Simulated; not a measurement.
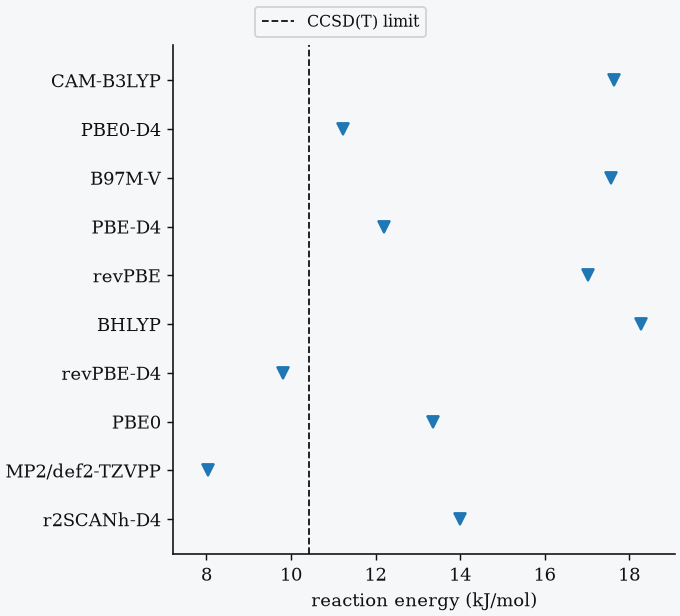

Electronic reaction energy of C₂H₆BFS (CCB(F)S) + H₂O (O) → C₂H₇BOS (CCB(O)S) + HF (F) (SMILES in brackets) at several levels (functionals in def2-TZVPP unless a basis is named), isolated molecules at PBE0-D4 triple-zeta geometries, minima by their frequencies, no zero-point or thermal terms. The line is frozen-core CCSD(T) at the basis limit (MP2 extrapolated from triple and quadruple zeta, plus CCSD(T) less MP2 in a smaller set). No dispersion term is added to CAM-B3LYP, revPBE, BHLYP and PBE0. The distance of MP2/def2-TZVPP to the limit includes basis error.

**Which level comes closest to the line (CCSD(T) limit), and which misses most?**

Closest revPBE-D4 (9.8 kJ/mol), against 10.4 kJ/mol; farthest BHLYP (18.3 kJ/mol).

**Give the values.**

```tsv
level	kJ/mol	less CCSD(T) limit
CAM-B3LYP	17.6	7.2
PBE0-D4	11.2	0.8
B97M-V	17.6	7.1
PBE-D4	12.2	1.8
revPBE	17.0	6.6
BHLYP	18.3	7.8
revPBE-D4	9.8	−0.6
PBE0	13.4	2.9
MP2/def2-TZVPP	8.0	−2.4
r2SCANh-D4	14.0	3.6
CCSD(T) limit	10.4	0.0
```

Known limits of this run: one conformer of each flexible molecule.
